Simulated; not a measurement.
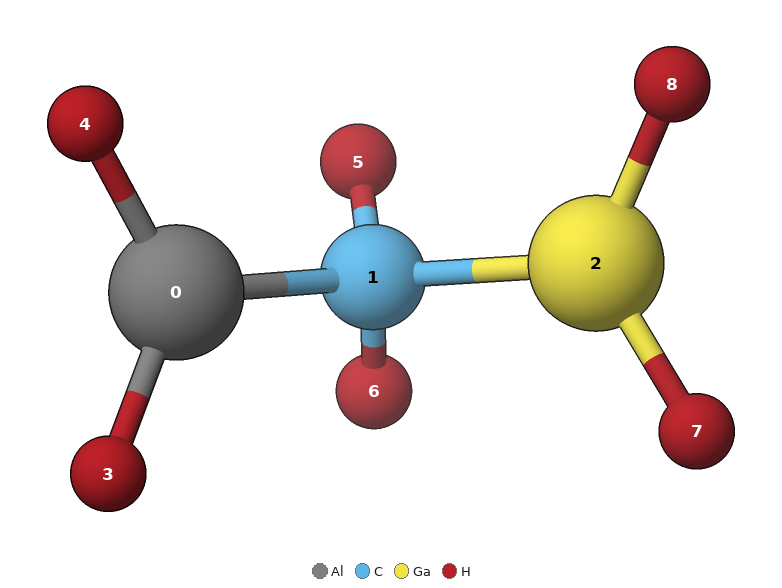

Starting geometry of the run. Atoms are numbered from 0, in the order of the input.

The calculation was set up as follows.

```yaml
crystal:
  periodic: [false, false, false]
  atoms:
    - {symbol: Al, position_ang: [-0.545602, -0.261653, 1.563096]}
    - {symbol: C, position_ang: [-0.545778, -0.320685, -0.374917]}
    - {symbol: Ga, position_ang: [0.979723, 0.515886, -1.270103]}
    - {symbol: H, position_ang: [0.138977, -1.429204, 2.394891]}
    - {symbol: H, position_ang: [-1.205646, 0.968264, 2.321634]}
    - {symbol: H, position_ang: [-1.447532, 0.194171, -0.724050]}
    - {symbol: H, position_ang: [-0.562230, -1.373342, -0.677655]}
    - {symbol: H, position_ang: [2.263491, -0.333967, -1.585624]}
    - {symbol: H, position_ang: [0.924586, 2.040530, -1.647274]}
basis:
  gaussian: {orbitals: "6-31G*"}
hamiltonian: {xc: {name: r2SCAN}, dispersion: d3bjatm}
md: {timestep: 0.5 fs, n_steps: 20, ensemble: nvt_langevin, temperature: 700, initial_velocities: maxwell_boltzmann, friction: 0.01, seed: 35}
```

Command:

```sh
dft run in.yaml --threads 2 --pin off --events-out ev --progress --plain --max-ram 4352MiB
```

What the program printed (its end):

```
mean field -60098.61832907 eV, -2208.5834872868 hartree, gradient 1.8e-5 eV, S^2 0.000000; 1 other end points of the search recorded, 0 dependent functions left out
the calculation of the forces begins
reference -60098.61834863 eV, -2208.5834880055 hartree; 28, 28 occupied and 53, 53 virtual orbitals, 1035 factors
md step    20: t =    10.00 fs  T =   397.3 K  F+E_penalty+E_count = -60098.65973813 eV  E_kin = 0.462210 eV  (27 SCF iters)
Total energy: -60098.65975769 eV, -2208.5850097603 hartree
Atom 0 at    -0.513099    -0.182789     1.662234 Å, force    -0.490376    -0.141687    -1.439821 eV/Å
Atom 1 at    -0.540171    -0.385708    -0.359215 Å, force     0.638680     0.490491     0.390375 eV/Å
Atom 2 at     0.957675     0.501311    -1.296819 Å, force     0.588820     0.179080    -0.061129 eV/Å
Atom 3 at     0.332573    -1.315632     2.365140 Å, force     0.129859     0.083933     0.377372 eV/Å
Atom 4 at    -1.413744     0.999378     2.333019 Å, force     0.385321    -0.377734    -0.116225 eV/Å
Atom 5 at    -1.485728    -0.135484    -0.831113 Å, force    -0.389349     0.611872     0.007454 eV/Å
Atom 6 at    -0.238190    -1.321702    -0.816211 Å, force    -0.123055    -1.039546     0.604896 eV/Å
Atom 7 at     2.211510    -0.435698    -1.726748 Å, force    -0.489835     0.162293     0.189929 eV/Å
Atom 8 at     1.208741     2.019726    -1.652486 Å, force    -0.250064     0.031298     0.047148 eV/Å
Dipole moment:    -0.197406    -0.051956     0.050031 e Å
```

The calculation finished and met its thresholds.

Time and hardware: the calculation behind this (9 atoms in its input) took 28 s of wall time on 2 threads of Intel Xeon Platinum 8581C. The host was shared, and the program was a development build.
